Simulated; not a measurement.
Nudged elastic band of CH₅AsOSi (part 2 of 2)

Continued. System: CH₅AsOSi, SMILES O=C([SiH3])[AsH2]. Method: RKS B3LYP/def2-SVP. One setting was made poor on purpose. It belongs to a series of runs on one base structure; here: band between the two ends.

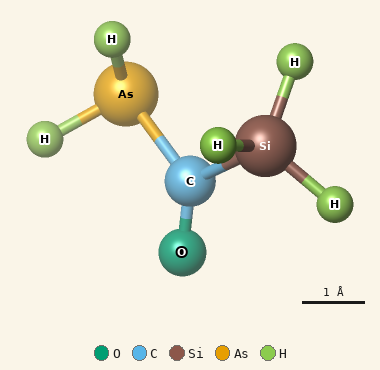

Fig. 1: The input geometry (ball-and-stick view, seen at a tilt).

The last band as extended XYZ, continued:
```
9
Properties=species:S:1:pos:R:3:forces:R:3 image=2 energy=-71872.68203
O     1.4913   -1.3606    0.0960   -0.0189   0.0137   0.0003
C     0.4922   -0.7069   -0.0626    0.0018   0.0062   0.0002
Si    0.6337    1.2153   -0.3783    0.0024   0.0053  -0.0038
As   -1.3372   -1.6402   -0.0787   -0.0055  -0.0008  -0.0007
H    -0.7199    1.8126   -0.5515    0.0117   0.0215  -0.0180
H     1.3112    1.8075    0.8084   -0.0014   0.0013  -0.0020
H     1.4556    1.4361   -1.6006    0.0153  -0.0085   0.0047
H    -1.1409   -2.1992    1.3281    0.0098  -0.0220  -0.0040
H    -2.0974   -0.4110    0.4222   -0.0152  -0.0166   0.0232
9
Properties=species:S:1:pos:R:3:forces:R:3 image=3 energy=-71872.66883
O     1.5176   -1.3378    0.2170   -0.0176   0.0154   0.0031
C     0.5173   -0.7055   -0.0067   -0.0012   0.0076   0.0020
Si    0.6358    1.2171   -0.3330    0.0031   0.0071  -0.0030
As   -1.2796   -1.6985   -0.1372   -0.0036  -0.0027  -0.0008
H    -0.7178    1.8358   -0.2824    0.0128   0.0278  -0.0127
H     1.5229    1.8070    0.7064    0.0057  -0.0023  -0.0029
H     1.2293    1.4124   -1.6865    0.0130  -0.0068   0.0018
H    -1.2127   -2.1152    1.3306    0.0078  -0.0241  -0.0043
H    -2.1242   -0.4615    0.1747   -0.0200  -0.0220   0.0168
9
Properties=species:S:1:pos:R:3:forces:R:3 image=4 energy=-71872.66327
O     1.5398   -1.3285    0.3378    0.0010   0.0056   0.0122
C     0.5495   -0.7095    0.0473   -0.0168   0.0162   0.0003
Si    0.6355    1.2127   -0.2861    0.0032   0.0067  -0.0011
As   -1.2189   -1.7430   -0.1898    0.0003  -0.0051  -0.0019
H    -0.6886    1.8370   -0.0145    0.0132   0.0282  -0.0008
H     1.6918    1.8061    0.5775    0.0137  -0.0043  -0.0072
H     0.9813    1.3925   -1.7263    0.0032  -0.0033  -0.0012
H    -1.2958   -2.0132    1.3127    0.0017  -0.0218  -0.0052
H    -2.1060   -0.5004   -0.0756   -0.0193  -0.0224   0.0048
9
Properties=species:S:1:pos:R:3:forces:R:3 image=5 energy=-71872.67521
O     1.5190   -1.2893    0.5297   -0.0147   0.0111   0.0063
C     0.5591   -0.6883    0.1230    0.0086   0.0018   0.0081
Si    0.6431    1.2169   -0.2904    0.0026   0.0034   0.0014
As   -1.1762   -1.7435   -0.2393    0.0014  -0.0001  -0.0038
H    -0.5979    1.8846    0.1923    0.0104   0.0149   0.0064
H     1.8517    1.8075    0.3449    0.0094  -0.0006  -0.0115
H     0.7161    1.3409   -1.7761   -0.0069  -0.0049   0.0013
H    -1.3349   -2.0565    1.2478   -0.0025  -0.0132  -0.0063
H    -2.0915   -0.5186   -0.1489   -0.0083  -0.0124  -0.0020
9
Properties=species:S:1:pos:R:3:forces:R:3 image=6 energy=-71872.68902
O     1.4758   -1.2284    0.7278   -0.0078   0.0032   0.0061
C     0.5580   -0.6625    0.1942    0.0094   0.0029   0.0068
Si    0.6513    1.2194   -0.3099    0.0015  -0.0003   0.0025
As   -1.1311   -1.7468   -0.2789    0.0016   0.0029  -0.0049
H    -0.4576    1.9470    0.3703    0.0072   0.0042   0.0072
H     1.9738    1.7754    0.0839    0.0021   0.0026  -0.0122
H     0.4537    1.3072   -1.7866   -0.0104  -0.0073   0.0041
H    -1.3586   -2.1140    1.1860   -0.0046  -0.0057  -0.0052
H    -2.0768   -0.5437   -0.2039    0.0010  -0.0025  -0.0045
9
Properties=species:S:1:pos:R:3:forces:R:3 image=7 energy=-71872.69844
O     1.4123   -1.1414    0.9186    0.0016  -0.0033   0.0076
C     0.5436   -0.6315    0.2608    0.0023   0.0053   0.0004
Si    0.6564    1.2225   -0.3338    0.0005  -0.0009   0.0015
As   -1.0808   -1.7614   -0.3099    0.0010   0.0025  -0.0033
H    -0.2722    2.0229    0.5149    0.0036  -0.0006   0.0033
H     2.0544    1.7096   -0.1854   -0.0021   0.0028  -0.0077
H     0.2078    1.3002   -1.7545   -0.0067  -0.0065   0.0044
H    -1.3698   -2.1800    1.1294   -0.0039  -0.0014  -0.0030
H    -2.0633   -0.5872   -0.2571    0.0039   0.0022  -0.0032
9
Properties=species:S:1:pos:R:3:forces:R:3 image=8 energy=-71872.70130
O     1.3305   -1.0352    1.0939   -0.0083   0.0042  -0.0076
C     0.5151   -0.5942    0.3260    0.0111  -0.0029   0.0079
Si    0.6563    1.2297   -0.3515   -0.0016   0.0033   0.0000
As   -1.0219   -1.7859   -0.3371   -0.0047  -0.0020   0.0015
H    -0.0536    2.1095    0.6207    0.0015  -0.0010  -0.0018
H     2.0908    1.6142   -0.4446   -0.0006  -0.0001   0.0002
H    -0.0098    1.3219   -1.6824    0.0011  -0.0010   0.0022
H    -1.3684   -2.2547    1.0736    0.0005   0.0014  -0.0030
H    -2.0505   -0.6516   -0.3159    0.0011  -0.0019   0.0005
```

The run was set up as follows.

The input:
```yaml
crystal:
  periodic: [false, false, false]
  atoms:
    - { symbol: O, position_ang: [1.404259, -1.438277, -0.187334] }
    - { symbol: C, position_ang: [0.443772, -0.712927, -0.178418] }
    - { symbol: Si, position_ang: [0.629042, 1.210605, -0.441535] }
    - { symbol: As, position_ang: [-1.436679, -1.508898, 0.06103] }
    - { symbol: H, position_ang: [-0.618281, 1.750094, -1.054889] }
    - { symbol: H, position_ang: [0.821104, 1.818355, 0.906262] }
    - { symbol: H, position_ang: [1.809806, 1.483278, -1.304926] }
    - { symbol: H, position_ang: [-1.018069, -2.317264, 1.286061] }
    - { symbol: H, position_ang: [-1.946454, -0.331267, 0.89675] }
basis:
  gaussian: { orbitals: def2-SVP }
hamiltonian:
  xc: b3lyp
neb:
  order_check: false
  images: 7
  f_tol: 0.03
  max_iterations: 60
  max_displacement: 0.02
  optimiser: lbfgs
  final_atoms:
    - { symbol: O, position_ang: [1.33046574, -1.03517312, 1.09394046] }
    - { symbol: C, position_ang: [0.51514612, -0.59416468, 0.32602516] }
    - { symbol: Si, position_ang: [0.65632698, 1.2297258, -0.351451] }
    - { symbol: As, position_ang: [-1.02191513, -1.78594425, -0.33705072] }
    - { symbol: H, position_ang: [-0.05355993, 2.10947708, 0.62072367] }
    - { symbol: H, position_ang: [2.09078545, 1.61416059, -0.44456463] }
    - { symbol: H, position_ang: [-0.00984347, 1.32192709, -1.68238914] }
    - { symbol: H, position_ang: [-1.36842177, -2.25471225, 1.07363515] }
    - { symbol: H, position_ang: [-2.05048399, -0.65159727, -0.31586795] }
  initial_path:
    images:
      - { positions_ang: [[1.404259, -1.438277, -0.187334], [0.443772, -0.712927, -0.178418], [0.629042, 1.210605, -0.441535], [-1.436679, -1.508898, 0.06103], [-0.618281, 1.750094, -1.054889], [0.821104, 1.818355, 0.906262], [1.809806, 1.483278, -1.304926], [-1.018069, -2.317264, 1.286061], [-1.946454, -0.331267, 0.89675]] }
      - { positions_ang: [[1.44321307, -1.41348894, -0.046334], [0.46050529, -0.71034912, -0.1309429], [0.61293047, 1.18784844, -0.39893983], [-1.35087002, -1.54279288, -0.00471986], [-0.64441755, 1.74089423, -0.78776797], [1.02253168, 1.79469701, 0.82212324], [1.59316586, 1.45598015, -1.40913488], [-1.07431149, -2.22173676, 1.29147735], [-1.97424729, -0.33735313, 0.64723986]] }
      - { positions_ang: [[1.48216714, -1.38870088, 0.09466599], [0.47723857, -0.70777125, -0.08346779], [0.59681894, 1.16509188, -0.35634466], [-1.26506104, -1.57668776, -0.07046973], [-0.67055411, 1.73169446, -0.52064695], [1.22395936, 1.77103903, 0.73798447], [1.37652571, 1.42868231, -1.51334375], [-1.13055399, -2.12620952, 1.2968937], [-2.00204059, -0.34343926, 0.39772972]] }
      - { positions_ang: [[1.52112121, -1.36391282, 0.23566599], [0.49397186, -0.70519337, -0.03599269], [0.58070742, 1.14233532, -0.3137495], [-1.17925207, -1.61058264, -0.13621959], [-0.69669066, 1.72249468, -0.25352592], [1.42538703, 1.74738104, 0.65384571], [1.15988557, 1.40138446, -1.61755263], [-1.18679648, -2.03068228, 1.30231005], [-2.02983388, -0.3495254, 0.14821958]] }
      - { positions_ang: [[1.56007528, -1.33912476, 0.37666598], [0.51070514, -0.7026155, 0.01148241], [0.56459589, 1.11957876, -0.27115433], [-1.09344309, -1.64447752, -0.20196946], [-0.72282721, 1.71329491, 0.01359511], [1.62681471, 1.72372305, 0.56970695], [0.94324543, 1.37408661, -1.72176151], [-1.24303897, -1.93515504, 1.3077264], [-2.05762717, -0.35561153, -0.10129055]] }
      - { positions_ang: [[1.5026729, -1.26313685, 0.5559846], [0.51181539, -0.67550279, 0.0901181], [0.58752866, 1.14711552, -0.2912285], [-1.0755611, -1.6798442, -0.23573977], [-0.55551039, 1.81234045, 0.16537725], [1.7428074, 1.69633243, 0.31613905], [0.7049732, 1.36104673, -1.71191841], [-1.27438467, -2.01504434, 1.24920359], [-2.05584138, -0.42960796, -0.1549349]] }
      - { positions_ang: [[1.44527051, -1.18714894, 0.73530322], [0.51292563, -0.64839009, 0.16875378], [0.61046143, 1.17465228, -0.31130267], [-1.05767911, -1.71521088, -0.26951009], [-0.38819357, 1.911386, 0.31715939], [1.85880008, 1.66894182, 0.06257116], [0.46670098, 1.34800685, -1.70207532], [-1.30573037, -2.09493365, 1.19068077], [-2.05405558, -0.5036044, -0.20857925]] }
      - { positions_ang: [[1.38786812, -1.11116103, 0.91462184], [0.51403588, -0.62127738, 0.24738947], [0.6333942, 1.20218904, -0.33137684], [-1.03979712, -1.75057756, -0.30328041], [-0.22087675, 2.01043154, 0.46894153], [1.97479277, 1.6415512, -0.19099673], [0.22842875, 1.33496697, -1.69223223], [-1.33707607, -2.17482295, 1.13215796], [-2.05226979, -0.57760083, -0.2622236]] }
      - { positions_ang: [[1.33046574, -1.03517312, 1.09394046], [0.51514612, -0.59416468, 0.32602516], [0.65632698, 1.2297258, -0.351451], [-1.02191513, -1.78594425, -0.33705072], [-0.05355993, 2.10947708, 0.62072367], [2.09078545, 1.61416059, -0.44456463], [-0.00984347, 1.32192709, -1.68238914], [-1.36842177, -2.25471225, 1.07363515], [-2.05048399, -0.65159727, -0.31586795]] }
```

Run as:
```bash
dft run input.yaml --threads 2 --pin off --max-ram 3072MiB --backend cpu --events-out ev --progress --plain --runs-dir out
```

Summary:

```json
{"quantity": "outcome", "value": "converged"}
{"quantity": "highest image above the start", "value": "0.038 eV"}
{"quantity": "highest image above the end", "value": "0.038 eV"}
{"quantity": "hardware", "value": "2 threads of Arm Neoverse V1, 24 GiB of memory available, shared host"}
{"quantity": "wall time", "value": "15 min (CPU time 29 min)"}
{"quantity": "peak memory", "value": "0.23 GiB"}
```

Remarks:

A deliberately poor setting: step length. Whether the highest image is a saddle point, and of what order, was not checked.
